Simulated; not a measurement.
C₃H₉B···H₂

```json
{"atom": "B", "x (Å)": "-0.1315", "y (Å)": "-0.2790", "z (Å)": "-0.0748"}
{"atom": "C", "x (Å)": "1.1552", "y (Å)": "-1.0275", "z (Å)": "0.4263"}
{"atom": "C", "x (Å)": "-0.2729", "y (Å)": "0.1021", "z (Å)": "-1.5917"}
{"atom": "C", "x (Å)": "-1.3410", "y (Å)": "-0.0635", "z (Å)": "0.9033"}
{"atom": "H", "x (Å)": "1.4008", "y (Å)": "2.2044", "z (Å)": "0.7459"}
{"atom": "H", "x (Å)": "0.7960", "y (Å)": "2.5744", "z (Å)": "0.5118"}
{"atom": "H", "x (Å)": "0.9739", "y (Å)": "-2.1027", "z (Å)": "0.2775"}
{"atom": "H", "x (Å)": "2.0580", "y (Å)": "-0.7939", "z (Å)": "-0.1434"}
{"atom": "H", "x (Å)": "1.3576", "y (Å)": "-0.9022", "z (Å)": "1.4929"}
{"atom": "H", "x (Å)": "-0.9652", "y (Å)": "0.9256", "z (Å)": "-1.7828"}
{"atom": "H", "x (Å)": "-0.6990", "y (Å)": "-0.7759", "z (Å)": "-2.1003"}
{"atom": "H", "x (Å)": "0.6778", "y (Å)": "0.3061", "z (Å)": "-2.0902"}
{"atom": "H", "x (Å)": "-1.9604", "y (Å)": "-0.9713", "z (Å)": "0.8457"}
{"atom": "H", "x (Å)": "-1.0529", "y (Å)": "0.0376", "z (Å)": "1.9525"}
{"atom": "H", "x (Å)": "-1.9967", "y (Å)": "0.7659", "z (Å)": "0.6271"}
```

The reactant side of a reaction path; geometry: PBE0-D4/def2-TZVP.

These are results of an electronic-structure code, RKS PBE0-D4/def2-TZVPP, not measurements.

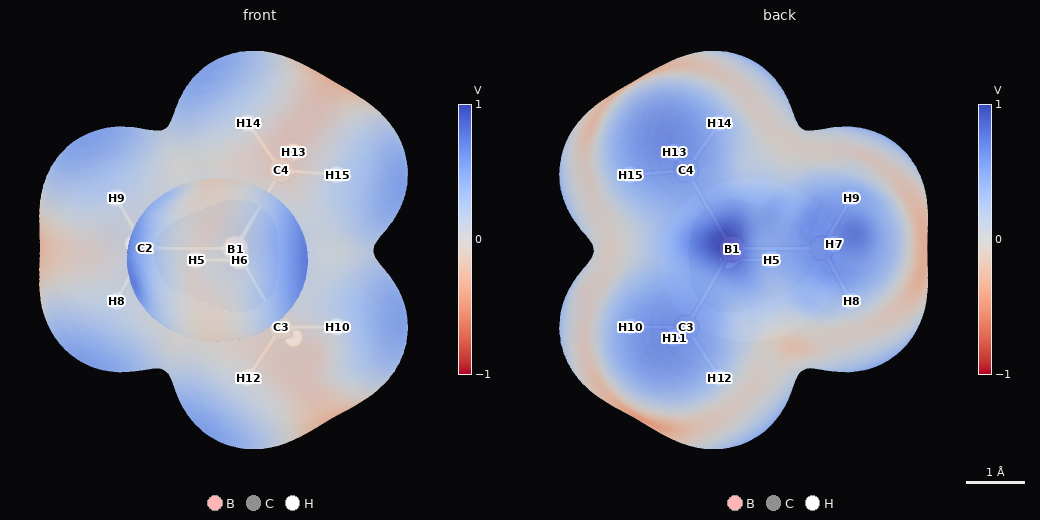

Figure 1. The electrostatic potential painted on the density surface at 0.002 e/bohr³, seen from the front and from behind; red is negative and blue positive.

### Describe the electrostatic potential map.

The most negative region (about −0.4 V) lies over C3, the most positive (about +0.9 V) over B1.

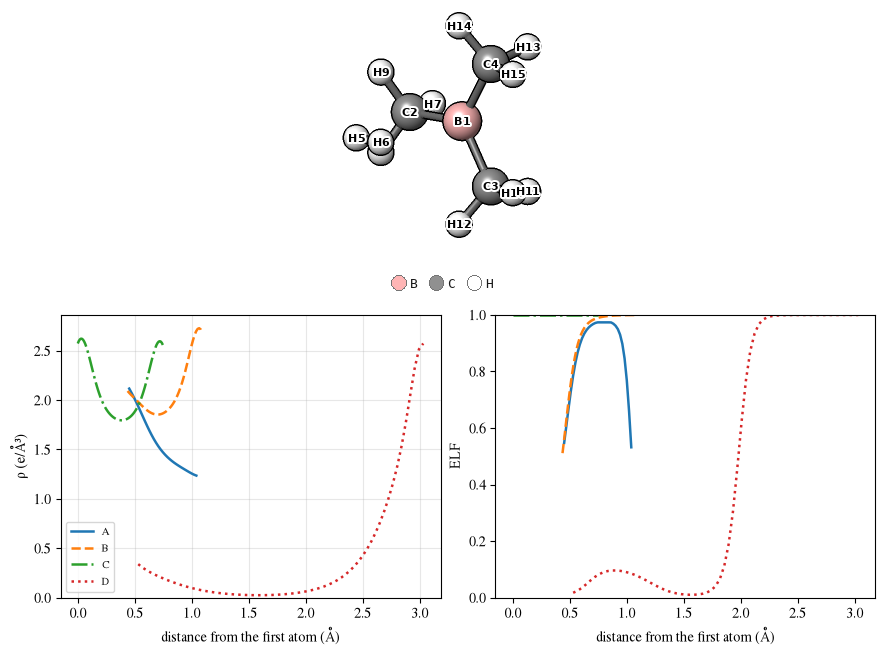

Figure 2. Electron density and ELF along straight lines between neighbouring atoms. The curves leave out the atomic cores. The structure is drawn too.

### Which curve belongs to which contact (B–H, C–B, C–H and H–H)? The first atom named is at distance zero.

Curve A: C–B (1.57 Å): ρ is about 1.4 e/Å³ halfway; the ELF peaks at about 1 between the atoms (a shared electron pair). Curve B: C–H (1.09 Å): ρ is about 2 e/Å³ halfway; the ELF climbs to about 1 towards the hydrogen, as it does in any bond to H: an ordinary covalent bond to hydrogen. Curve C: H–H (0.75 Å): ρ at the midpoint is about 1.8 e/Å³; the ELF is about 1 at the midpoint. Curve D: B1···H5 (3.03 Å): the density falls to about 0.02 e/Å³ on the way; the ELF dips to about 0 between them (a weak contact between the two molecules).

Run time: a run of the PBE0-D4/def2-TZVPP calculation behind this (15 atoms in its input) took 2.6 s (wall time) on 4 threads of Arm Neoverse V2. Command: `dft run in.yaml --threads 4 --pin off --events-out ev --progress --plain --max-ram 9574MiB`. The host was shared with other jobs. The program was a development build.
